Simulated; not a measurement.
# Run report: SnH5SBr, molecular dynamics (part 1 of 5)

SnH5SBr, computed with RKS B3LYP-D4/def2-SVP.

It belongs to a series of runs on one base structure; here: dynamics from the highest image of the converged band. Figures and captions count atoms from 1; the log counts them from 0 in places.

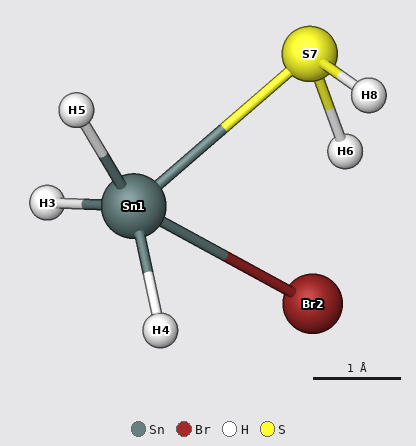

Fig. 1: The input geometry (ball-and-stick view, seen at a tilt; atoms are numbered from 1 in the order of the input). Sticks mark near contacts.

### Input
```yaml
crystal:
  periodic: [false, false, false]
  atoms:
    - { symbol: Sn, position_ang: [-0.891171, -0.511432, -0.259486] }
    - { symbol: Br, position_ang: [1.859112, -1.42874, 0.529616] }
    - { symbol: H, position_ang: [-0.663402, -1.481314, -1.644129] }
    - { symbol: H, position_ang: [-1.303217, -1.172932, 1.261521] }
    - { symbol: H, position_ang: [-2.142824, 0.637889, -0.631671] }
    - { symbol: H, position_ang: [1.712549, 0.443838, 0.086892] }
    - { symbol: S, position_ang: [0.840922, 1.58073, -0.313192] }
    - { symbol: H, position_ang: [0.588031, 1.931961, 0.970348] }
basis:
  gaussian: { orbitals: def2-SVP }
hamiltonian:
  xc: b3lyp
  dispersion: d4
md:
  timestep: 0.5
  n_steps: 200
  ensemble: nve
  temperature: 100.0
  initial_velocities: maxwell_boltzmann
  seed: 10554
```

Command:
```bash
dft run input.yaml --threads 2 --pin off --max-ram 3072MiB --backend cpu --events-out ev --progress --plain --runs-dir out
```

### Output
```
Engine: dft, x86_64-unknown-linux-gnu
Functional definition: B3LYP
  parameter a0 = 0.2
  parameter ax = 0.72
  parameter ac = 0.81
  exchange = (1 - a0 - ax)*slater_x + ax*b88_x + a0*exact_x
  correlation = (1 - ac)*vwn_rpa_c + ac*lyp_c
1145 factors; integrals over basis functions are off by at most 3.5e-4 eV
mean field evaluation 1: about -86784.5212 eV, gradient 1.6e1 eV
mean field evaluation 2: about -86784.2315 eV, gradient 2.0e1 eV
mean field evaluation 4: about -86785.4143 eV, gradient 1.1e0 eV
mean field evaluation 8: about -86785.4317 eV, gradient 1.1e-2 eV
mean field -86785.43174057 eV, -3189.3057911874 hartree, gradient 4.0e-5 eV, S^2 0.000000; 0 other end points of the search recorded, 0 dependent functions left out
the calculation of the forces begins
reference -86785.43201351 eV, -3189.3058012179 hartree; 39, 39 occupied and 62, 62 virtual orbitals, 1145 factors
md step     0: t =     0.00 fs  T =   100.0 K  F+E_penalty+E_count = -86785.77830799 eV  E_kin = 0.077556 eV  conserved = -86785.70075199 eV  (24 SCF iters)
these checks for a lower state are left out or cut short: starts, cluster_reference, orbital_swaps, neighbouring_geometries, increment
1145 factors; integrals over basis functions are off by at most 3.6e-4 eV
mean field evaluation 16: about -86785.4158 eV, gradient 6.1e-1 eV
mean field -86785.43036215 eV, -3189.3057405316 hartree, gradient 1.0e-5 eV, S^2 0.000000; 0 other end points of the search recorded, 0 dependent functions left out
the calculation of the forces begins
reference -86785.43063493 eV, -3189.3057505561 hartree; 39, 39 occupied and 62, 62 virtual orbitals, 1145 factors
md step     1: t =     0.50 fs  T =    98.5 K  F+E_penalty+E_count = -86785.77712520 eV  E_kin = 0.076383 eV  conserved = -86785.70074238 eV  (29 SCF iters)
[... from here on the SCF iterations and repeated set-up lines of each step are left out, up to the last step ...]
md step     2: t =     1.00 fs  T =    94.2 K  F+E_penalty+E_count = -86785.77375884 eV  E_kin = 0.073053 eV  conserved = -86785.70070610 eV  (29 SCF iters)
md step     3: t =     1.50 fs  T =    87.9 K  F+E_penalty+E_count = -86785.76880172 eV  E_kin = 0.068153 eV  conserved = -86785.70064911 eV  (29 SCF iters)
md step     4: t =     2.00 fs  T =    80.7 K  F+E_penalty+E_count = -86785.76315982 eV  E_kin = 0.062575 eV  conserved = -86785.70058499 eV  (23 SCF iters)
md step     5: t =     2.50 fs  T =    73.9 K  F+E_penalty+E_count = -86785.75784664 eV  E_kin = 0.057317 eV  conserved = -86785.70052959 eV  (23 SCF iters)
md step     6: t =     3.00 fs  T =    68.6 K  F+E_penalty+E_count = -86785.75373815 eV  E_kin = 0.053242 eV  conserved = -86785.70049614 eV  (23 SCF iters)
md step     7: t =     3.50 fs  T =    65.6 K  F+E_penalty+E_count = -86785.75136265 eV  E_kin = 0.050871 eV  conserved = -86785.70049186 eV  (23 SCF iters)
md step     8: t =     4.00 fs  T =    64.8 K  F+E_penalty+E_count = -86785.75079140 eV  E_kin = 0.050276 eV  conserved = -86785.70051496 eV  (23 SCF iters)
md step     9: t =     4.50 fs  T =    65.9 K  F+E_penalty+E_count = -86785.75166558 eV  E_kin = 0.051109 eV  conserved = -86785.70055614 eV  (23 SCF iters)
md step    10: t =     5.00 fs  T =    68.0 K  F+E_penalty+E_count = -86785.75333952 eV  E_kin = 0.052737 eV  conserved = -86785.70060237 eV  (23 SCF iters)
md step    11: t =     5.50 fs  T =    70.2 K  F+E_penalty+E_count = -86785.75508196 eV  E_kin = 0.054441 eV  conserved = -86785.70064125 eV  (22 SCF iters)
md step    12: t =     6.00 fs  T =    71.7 K  F+E_penalty+E_count = -86785.75626761 eV  E_kin = 0.055603 eV  conserved = -86785.70066508 eV  (24 SCF iters)
md step    13: t =     6.50 fs  T =    72.0 K  F+E_penalty+E_count = -86785.75650510 eV  E_kin = 0.055834 eV  conserved = -86785.70067102 eV  (23 SCF iters)
md step    14: t =     7.00 fs  T =    70.9 K  F+E_penalty+E_count = -86785.75568474 eV  E_kin = 0.055024 eV  conserved = -86785.70066088 eV  (24 SCF iters)
md step    15: t =     7.50 fs  T =    68.7 K  F+E_penalty+E_count = -86785.75395202 eV  E_kin = 0.053312 eV  conserved = -86785.70063964 eV  (23 SCF iters)
md step    16: t =     8.00 fs  T =    65.8 K  F+E_penalty+E_count = -86785.75163115 eV  E_kin = 0.051018 eV  conserved = -86785.70061355 eV  (23 SCF iters)
md step    17: t =     8.50 fs  T =    62.6 K  F+E_penalty+E_count = -86785.74912589 eV  E_kin = 0.048537 eV  conserved = -86785.70058883 eV  (23 SCF iters)
md step    18: t =     9.00 fs  T =    59.6 K  F+E_penalty+E_count = -86785.74682061 eV  E_kin = 0.046250 eV  conserved = -86785.70057058 eV  (22 SCF iters)
md step    19: t =     9.50 fs  T =    57.3 K  F+E_penalty+E_count = -86785.74499796 eV  E_kin = 0.044436 eV  conserved = -86785.70056224 eV  (23 SCF iters)
md step    20: t =    10.00 fs  T =    55.7 K  F+E_penalty+E_count = -86785.74378395 eV  E_kin = 0.043219 eV  conserved = -86785.70056514 eV  (26 SCF iters)
md step    21: t =    10.50 fs  T =    54.9 K  F+E_penalty+E_count = -86785.74312741 eV  E_kin = 0.042549 eV  conserved = -86785.70057829 eV  (24 SCF iters)
md step    22: t =    11.00 fs  T =    54.4 K  F+E_penalty+E_count = -86785.74281756 eV  E_kin = 0.042219 eV  conserved = -86785.70059825 eV  (24 SCF iters)
md step    23: t =    11.50 fs  T =    54.1 K  F+E_penalty+E_count = -86785.74253985 eV  E_kin = 0.041920 eV  conserved = -86785.70061960 eV  (24 SCF iters)
md step    24: t =    12.00 fs  T =    53.3 K  F+E_penalty+E_count = -86785.74196365 eV  E_kin = 0.041328 eV  conserved = -86785.70063540 eV  (23 SCF iters)
md step    25: t =    12.50 fs  T =    51.8 K  F+E_penalty+E_count = -86785.74084882 eV  E_kin = 0.040209 eV  conserved = -86785.70063971 eV  (24 SCF iters)
md step    26: t =    13.00 fs  T =    49.7 K  F+E_penalty+E_count = -86785.73914283 eV  E_kin = 0.038515 eV  conserved = -86785.70062831 eV  (25 SCF iters)
md step    27: t =    13.50 fs  T =    47.0 K  F+E_penalty+E_count = -86785.73704103 eV  E_kin = 0.036439 eV  conserved = -86785.70060181 eV  (24 SCF iters)
md step    28: t =    14.00 fs  T =    44.4 K  F+E_penalty+E_count = -86785.73497470 eV  E_kin = 0.034409 eV  conserved = -86785.70056576 eV  (23 SCF iters)
md step    29: t =    14.50 fs  T =    42.5 K  F+E_penalty+E_count = -86785.73351598 eV  E_kin = 0.032985 eV  conserved = -86785.70053109 eV  (23 SCF iters)
md step    30: t =    15.00 fs  T =    42.2 K  F+E_penalty+E_count = -86785.73320944 eV  E_kin = 0.032699 eV  conserved = -86785.70051012 eV  (23 SCF iters)
md step    31: t =    15.50 fs  T =    43.7 K  F+E_penalty+E_count = -86785.73438182 eV  E_kin = 0.033869 eV  conserved = -86785.70051234 eV  (23 SCF iters)
md step    32: t =    16.00 fs  T =    47.0 K  F+E_penalty+E_count = -86785.73699684 eV  E_kin = 0.036457 eV  conserved = -86785.70054010 eV  (23 SCF iters)
md step    33: t =    16.50 fs  T =    51.6 K  F+E_penalty+E_count = -86785.74061765 eV  E_kin = 0.040030 eV  conserved = -86785.70058794 eV  (23 SCF iters)
md step    34: t =    17.00 fs  T =    56.5 K  F+E_penalty+E_count = -86785.74449632 eV  E_kin = 0.043853 eV  conserved = -86785.70064322 eV  (23 SCF iters)
md step    35: t =    17.50 fs  T =    60.7 K  F+E_penalty+E_count = -86785.74776661 eV  E_kin = 0.047075 eV  conserved = -86785.70069137 eV  (23 SCF iters)
md step    36: t =    18.00 fs  T =    63.1 K  F+E_penalty+E_count = -86785.74967099 eV  E_kin = 0.048951 eV  conserved = -86785.70071993 eV  (29 SCF iters)
md step    37: t =    18.50 fs  T =    63.2 K  F+E_penalty+E_count = -86785.74975263 eV  E_kin = 0.049030 eV  conserved = -86785.70072286 eV  (29 SCF iters)
md step    38: t =    19.00 fs  T =    60.9 K  F+E_penalty+E_count = -86785.74795755 eV  E_kin = 0.047257 eV  conserved = -86785.70070016 eV  (29 SCF iters)
md step    39: t =    19.50 fs  T =    56.7 K  F+E_penalty+E_count = -86785.74463543 eV  E_kin = 0.043978 eV  conserved = -86785.70065770 eV  (23 SCF iters)
md step    40: t =    20.00 fs  T =    51.4 K  F+E_penalty+E_count = -86785.74045039 eV  E_kin = 0.039846 eV  conserved = -86785.70060477 eV  (23 SCF iters)
md step    41: t =    20.50 fs  T =    46.0 K  F+E_penalty+E_count = -86785.73623572 eV  E_kin = 0.035684 eV  conserved = -86785.70055196 eV  (23 SCF iters)
md step    42: t =    21.00 fs  T =    41.7 K  F+E_penalty+E_count = -86785.73282714 eV  E_kin = 0.032318 eV  conserved = -86785.70050878 eV  (26 SCF iters)
md step    43: t =    21.50 fs  T =    39.2 K  F+E_penalty+E_count = -86785.73090775 eV  E_kin = 0.030425 eV  conserved = -86785.70048302 eV  (24 SCF iters)
md step    44: t =    22.00 fs  T =    39.2 K  F+E_penalty+E_count = -86785.73088564 eV  E_kin = 0.030407 eV  conserved = -86785.70047910 eV  (23 SCF iters)
md step    45: t =    22.50 fs  T =    41.7 K  F+E_penalty+E_count = -86785.73282241 eV  E_kin = 0.032325 eV  conserved = -86785.70049785 eV  (22 SCF iters)
md step    46: t =    23.00 fs  T =    46.3 K  F+E_penalty+E_count = -86785.73642086 eV  E_kin = 0.035885 eV  conserved = -86785.70053619 eV  (23 SCF iters)
md step    47: t =    23.50 fs  T =    52.2 K  F+E_penalty+E_count = -86785.74107519 eV  E_kin = 0.040488 eV  conserved = -86785.70058727 eV  (22 SCF iters)
md step    48: t =    24.00 fs  T =    58.5 K  F+E_penalty+E_count = -86785.74597986 eV  E_kin = 0.045338 eV  conserved = -86785.70064166 eV  (23 SCF iters)
md step    49: t =    24.50 fs  T =    63.9 K  F+E_penalty+E_count = -86785.75028195 eV  E_kin = 0.049594 eV  conserved = -86785.70068830 eV  (23 SCF iters)
md step    50: t =    25.00 fs  T =    67.7 K  F+E_penalty+E_count = -86785.75325477 eV  E_kin = 0.052538 eV  conserved = -86785.70071706 eV  (29 SCF iters)
md step    51: t =    25.50 fs  T =    69.3 K  F+E_penalty+E_count = -86785.75445601 eV  E_kin = 0.053735 eV  conserved = -86785.70072108 eV  (29 SCF iters)
md step    52: t =    26.00 fs  T =    68.5 K  F+E_penalty+E_count = -86785.75383174 eV  E_kin = 0.053132 eV  conserved = -86785.70069953 eV  (29 SCF iters)
md step    53: t =    26.50 fs  T =    65.8 K  F+E_penalty+E_count = -86785.75172810 eV  E_kin = 0.051070 eV  conserved = -86785.70065789 eV  (29 SCF iters)
md step    54: t =    27.00 fs  T =    62.1 K  F+E_penalty+E_count = -86785.74879827 eV  E_kin = 0.048190 eV  conserved = -86785.70060820 eV  (23 SCF iters)
md step    55: t =    27.50 fs  T =    58.3 K  F+E_penalty+E_count = -86785.74581738 eV  E_kin = 0.045253 eV  conserved = -86785.70056475 eV  (23 SCF iters)
md step    56: t =    28.00 fs  T =    55.3 K  F+E_penalty+E_count = -86785.74346174 eV  E_kin = 0.042922 eV  conserved = -86785.70053953 eV  (24 SCF iters)
md step    57: t =    28.50 fs  T =    53.6 K  F+E_penalty+E_count = -86785.74212452 eV  E_kin = 0.041587 eV  conserved = -86785.70053771 eV  (23 SCF iters)
md step    58: t =    29.00 fs  T =    53.2 K  F+E_penalty+E_count = -86785.74183377 eV  E_kin = 0.041277 eV  conserved = -86785.70055654 eV  (24 SCF iters)
md step    59: t =    29.50 fs  T =    53.8 K  F+E_penalty+E_count = -86785.74229550 eV  E_kin = 0.041709 eV  conserved = -86785.70058654 eV  (24 SCF iters)
md step    60: t =    30.00 fs  T =    54.7 K  F+E_penalty+E_count = -86785.74303827 eV  E_kin = 0.042422 eV  conserved = -86785.70061592 eV  (24 SCF iters)
md step    61: t =    30.50 fs  T =    55.4 K  F+E_penalty+E_count = -86785.74359552 eV  E_kin = 0.042961 eV  conserved = -86785.70063458 eV  (23 SCF iters)
md step    62: t =    31.00 fs  T =    55.5 K  F+E_penalty+E_count = -86785.74366042 eV  E_kin = 0.043022 eV  conserved = -86785.70063802 eV  (24 SCF iters)
md step    63: t =    31.50 fs  T =    54.8 K  F+E_penalty+E_count = -86785.74316470 eV  E_kin = 0.042538 eV  conserved = -86785.70062663 eV  (24 SCF iters)
md step    64: t =    32.00 fs  T =    53.7 K  F+E_penalty+E_count = -86785.74227475 eV  E_kin = 0.041670 eV  conserved = -86785.70060517 eV  (25 SCF iters)
md step    65: t =    32.50 fs  T =    52.5 K  F+E_penalty+E_count = -86785.74131977 eV  E_kin = 0.040739 eV  conserved = -86785.70058052 eV  (24 SCF iters)
md step    66: t =    33.00 fs  T =    51.7 K  F+E_penalty+E_count = -86785.74068473 eV  E_kin = 0.040125 eV  conserved = -86785.70055965 eV  (23 SCF iters)
md step    67: t =    33.50 fs  T =    51.8 K  F+E_penalty+E_count = -86785.74070010 eV  E_kin = 0.040152 eV  conserved = -86785.70054816 eV  (24 SCF iters)
md step    68: t =    34.00 fs  T =    52.9 K  F+E_penalty+E_count = -86785.74155245 eV  E_kin = 0.041003 eV  conserved = -86785.70054924 eV  (24 SCF iters)
md step    69: t =    34.50 fs  T =    55.0 K  F+E_penalty+E_count = -86785.74323106 eV  E_kin = 0.042667 eV  conserved = -86785.70056357 eV  (25 SCF iters)
md step    70: t =    35.00 fs  T =    57.9 K  F+E_penalty+E_count = -86785.74551599 eV  E_kin = 0.044927 eV  conserved = -86785.70058932 eV  (25 SCF iters)
md step    71: t =    35.50 fs  T =    61.1 K  F+E_penalty+E_count = -86785.74800798 eV  E_kin = 0.047386 eV  conserved = -86785.70062218 eV  (24 SCF iters)
md step    72: t =    36.00 fs  T =    63.9 K  F+E_penalty+E_count = -86785.75019720 eV  E_kin = 0.049541 eV  conserved = -86785.70065593 eV  (29 SCF iters)
md step    73: t =    36.50 fs  T =    65.6 K  F+E_penalty+E_count = -86785.75156293 eV  E_kin = 0.050880 eV  conserved = -86785.70068319 eV  (29 SCF iters)
md step    74: t =    37.00 fs  T =    65.8 K  F+E_penalty+E_count = -86785.75169182 eV  E_kin = 0.050995 eV  conserved = -86785.70069648 eV  (29 SCF iters)
md step    75: t =    37.50 fs  T =    64.1 K  F+E_penalty+E_count = -86785.75039538 eV  E_kin = 0.049705 eV  conserved = -86785.70068992 eV  (29 SCF iters)
md step    76: t =    38.00 fs  T =    60.8 K  F+E_penalty+E_count = -86785.74779984 eV  E_kin = 0.047138 eV  conserved = -86785.70066148 eV  (30 SCF iters)
md step    77: t =    38.50 fs  T =    56.4 K  F+E_penalty+E_count = -86785.74437618 eV  E_kin = 0.043762 eV  conserved = -86785.70061430 eV  (23 SCF iters)
md step    78: t =    39.00 fs  T =    52.0 K  F+E_penalty+E_count = -86785.74088504 eV  E_kin = 0.040328 eV  conserved = -86785.70055737 eV  (23 SCF iters)
md step    79: t =    39.50 fs  T =    48.6 K  F+E_penalty+E_count = -86785.73822965 eV  E_kin = 0.037725 eV  conserved = -86785.70050476 eV  (24 SCF iters)
md step    80: t =    40.00 fs  T =    47.4 K  F+E_penalty+E_count = -86785.73723871 eV  E_kin = 0.036768 eV  conserved = -86785.70047115 eV  (23 SCF iters)
md step    81: t =    40.50 fs  T =    49.0 K  F+E_penalty+E_count = -86785.73843940 eV  E_kin = 0.037972 eV  conserved = -86785.70046702 eV  (23 SCF iters)
md step    82: t =    41.00 fs  T =    53.4 K  F+E_penalty+E_count = -86785.74189475 eV  E_kin = 0.041400 eV  conserved = -86785.70049489 eV  (22 SCF iters)
md step    83: t =    41.50 fs  T =    60.1 K  F+E_penalty+E_count = -86785.74716587 eV  E_kin = 0.046618 eV  conserved = -86785.70054792 eV  (22 SCF iters)
md step    84: t =    42.00 fs  T =    68.1 K  F+E_penalty+E_count = -86785.75341766 eV  E_kin = 0.052805 eV  conserved = -86785.70061228 eV  (22 SCF iters)
md step    85: t =    42.50 fs  T =    76.0 K  F+E_penalty+E_count = -86785.75963269 eV  E_kin = 0.058961 eV  conserved = -86785.70067192 eV  (25 SCF iters)
md step    86: t =    43.00 fs  T =    82.7 K  F+E_penalty+E_count = -86785.76486083 eV  E_kin = 0.064148 eV  conserved = -86785.70071327 eV  (24 SCF iters)
md step    87: t =    43.50 fs  T =    87.3 K  F+E_penalty+E_count = -86785.76843030 eV  E_kin = 0.067701 eV  conserved = -86785.70072934 eV  (29 SCF iters)
md step    88: t =    44.00 fs  T =    89.4 K  F+E_penalty+E_count = -86785.77006558 eV  E_kin = 0.069346 eV  conserved = -86785.70071941 eV  (29 SCF iters)
md step    89: t =    44.50 fs  T =    89.2 K  F+E_penalty+E_count = -86785.76990175 eV  E_kin = 0.069213 eV  conserved = -86785.70068841 eV  (23 SCF iters)
md step    90: t =    45.00 fs  T =    87.4 K  F+E_penalty+E_count = -86785.76840983 eV  E_kin = 0.067765 eV  conserved = -86785.70064476 eV  (24 SCF iters)
md step    91: t =    45.50 fs  T =    84.7 K  F+E_penalty+E_count = -86785.76626660 eV  E_kin = 0.065669 eV  conserved = -86785.70059788 eV  (23 SCF iters)
md step    92: t =    46.00 fs  T =    82.1 K  F+E_penalty+E_count = -86785.76420531 eV  E_kin = 0.063649 eV  conserved = -86785.70055652 eV  (23 SCF iters)
md step    93: t =    46.50 fs  T =    80.4 K  F+E_penalty+E_count = -86785.76287577 eV  E_kin = 0.062348 eV  conserved = -86785.70052752 eV  (22 SCF iters)
md step    94: t =    47.00 fs  T =    80.2 K  F+E_penalty+E_count = -86785.76273446 eV  E_kin = 0.062219 eV  conserved = -86785.70051510 eV  (23 SCF iters)
md step    95: t =    47.50 fs  T =    81.8 K  F+E_penalty+E_count = -86785.76397645 eV  E_kin = 0.063456 eV  conserved = -86785.70052049 eV  (24 SCF iters)
md step    96: t =    48.00 fs  T =    85.1 K  F+E_penalty+E_count = -86785.76651586 eV  E_kin = 0.065974 eV  conserved = -86785.70054187 eV  (23 SCF iters)
md step    97: t =    48.50 fs  T =    89.5 K  F+E_penalty+E_count = -86785.77001637 eV  E_kin = 0.069442 eV  conserved = -86785.70057439 eV  (23 SCF iters)
md step    98: t =    49.00 fs  T =    94.6 K  F+E_penalty+E_count = -86785.77396938 eV  E_kin = 0.073359 eV  conserved = -86785.70061080 eV  (23 SCF iters)
md step    99: t =    49.50 fs  T =    99.5 K  F+E_penalty+E_count = -86785.77781003 eV  E_kin = 0.077168 eV  conserved = -86785.70064233 eV  (23 SCF iters)
md step   100: t =    50.00 fs  T =   103.7 K  F+E_penalty+E_count = -86785.78105355 eV  E_kin = 0.080392 eV  conserved = -86785.70066121 eV  (23 SCF iters)
md step   101: t =    50.50 fs  T =   106.7 K  F+E_penalty+E_count = -86785.78342059 eV  E_kin = 0.082759 eV  conserved = -86785.70066184 eV  (23 SCF iters)
md step   102: t =    51.00 fs  T =   108.7 K  F+E_penalty+E_count = -86785.78492010 eV  E_kin = 0.084276 eV  conserved = -86785.70064385 eV  (23 SCF iters)
md step   103: t =    51.50 fs  T =   109.9 K  F+E_penalty+E_count = -86785.78585264 eV  E_kin = 0.085240 eV  conserved = -86785.70061230 eV  (23 SCF iters)
md step   104: t =    52.00 fs  T =   111.1 K  F+E_penalty+E_count = -86785.78672369 eV  E_kin = 0.086146 eV  conserved = -86785.70057793 eV  (23 SCF iters)
md step   105: t =    52.50 fs  T =   112.9 K  F+E_penalty+E_count = -86785.78807855 eV  E_kin = 0.087526 eV  conserved = -86785.70055294 eV  (23 SCF iters)
md step   106: t =    53.00 fs  T =   115.7 K  F+E_penalty+E_count = -86785.79031333 eV  E_kin = 0.089766 eV  conserved = -86785.70054690 eV  (24 SCF iters)
md step   107: t =    53.50 fs  T =   119.9 K  F+E_penalty+E_count = -86785.79352894 eV  E_kin = 0.092966 eV  conserved = -86785.70056245 eV  (25 SCF iters)
md step   108: t =    54.00 fs  T =   124.9 K  F+E_penalty+E_count = -86785.79748805 eV  E_kin = 0.096893 eV  conserved = -86785.70059464 eV  (23 SCF iters)
md step   109: t =    54.50 fs  T =   130.3 K  F+E_penalty+E_count = -86785.80169129 eV  E_kin = 0.101058 eV  conserved = -86785.70063284 eV  (29 SCF iters)
md step   110: t =    55.00 fs  T =   135.2 K  F+E_penalty+E_count = -86785.80554230 eV  E_kin = 0.104878 eV  conserved = -86785.70066475 eV  (29 SCF iters)
md step   111: t =    55.50 fs  T =   139.1 K  F+E_penalty+E_count = -86785.80853778 eV  E_kin = 0.107857 eV  conserved = -86785.70068065 eV  (29 SCF iters)
md step   112: t =    56.00 fs  T =   141.5 K  F+E_penalty+E_count = -86785.81041752 eV  E_kin = 0.109741 eV  conserved = -86785.70067682 eV  (29 SCF iters)
md step   113: t =    56.50 fs  T =   142.6 K  F+E_penalty+E_count = -86785.81123046 eV  E_kin = 0.110576 eV  conserved = -86785.70065474 eV  (29 SCF iters)
md step   114: t =    57.00 fs  T =   142.7 K  F+E_penalty+E_count = -86785.81131309 eV  E_kin = 0.110693 eV  conserved = -86785.70062043 eV  (29 SCF iters)
```

The B3LYP-D4/def2-SVP dynamics run behind this (8 atoms in its input) took 11 min of wall time on 2 threads of Intel Xeon Platinum 8259CL (Skylake/Cascade Lake), with a peak memory of 0.28 GiB. The host was shared with other jobs. The program was a development build.
